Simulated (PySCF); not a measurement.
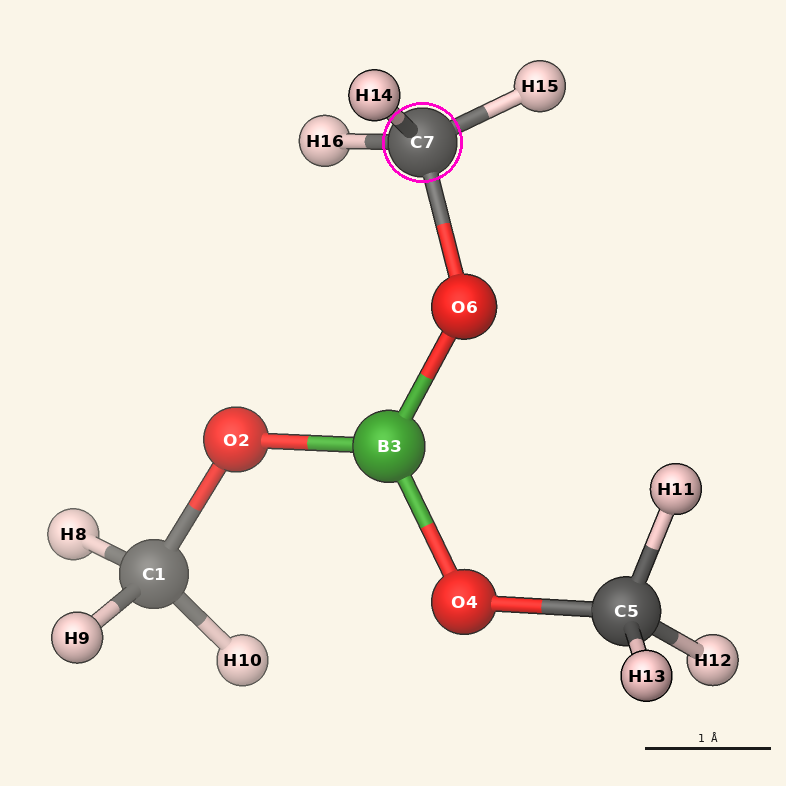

Orthographic view. Distant atoms are faded towards the background colour. Geometry: a frame of a GFN2-xTB molecular-dynamics simulation, not a minimum.

**Name the neighbours of the circled atom.**

The circled atom is C7; it is bonded to O6, H14, H15, H16.

**Which atom is nearest the viewer?**

H13, 1.6 Å in front of the mean position.

**What is the shortest path along bonds from the circled atom to O2?**

C7–O6–B3–O2, 3 bonds; through space the two are 2.89 Å apart.

**Of C5 and H12, which is nearer the viewer?**

C5; the bond to H12 points away from the viewer, so it looks shorter than its 1.14 Å.

Time and hardware: the PBE0/pcSseg-1 NMR shielding run behind this (16 atoms in its input) took 48 s of wall time on one thread (processor not recorded).
